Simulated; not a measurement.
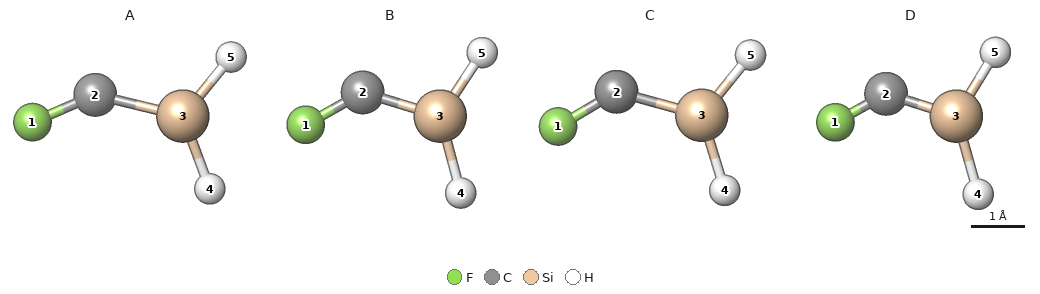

4 geometries from one relaxation of CH₂FSi (multiplicity 2), in shuffled order. The picture is a ball-and-stick view, seen at a tilt.

Computed with an electronic-structure code, UKS PBE-D4/def2-SVP. Set-up: force threshold 0.03 eV/Å; at most 250 steps.

Q: Put them in the order of the run, from the start to the converged end.

A: D, B, C, A. They are steps 0, 1, 2, 6, at +441.7 kJ/mol, +93.3 kJ/mol, +11.7 kJ/mol relative to the last. After 5 accepted moves (6 points after the start) the energy has fallen by 441.7 kJ/mol. The largest force component goes from 18 to 0.029 eV/Å. The line search rejected the trial step at point 4 of the run, counted from 0. F1 moves most after the best rigid fit: 0.44 Å. Largest moves by element: F 0.44 Å, H 0.31 Å, C 0.21 Å, Si 0.14 Å. Some distances before and after: F1–Si3 2.311 → 2.874 Å, C2–Si3 1.427 → 1.748 Å, F1–C2 1.107 → 1.303 Å, Si3–H4 1.559 → 1.507 Å. Bond angles that change, for instance: H4–Si3–H5 129.2° → 115.6°, C2–Si3–H5 101.1° → 111.3°, F1–C2–Si3 131.2° → 140.4°. Cost: 9 s on 2 threads of Arm Neoverse V1, on a shared host.
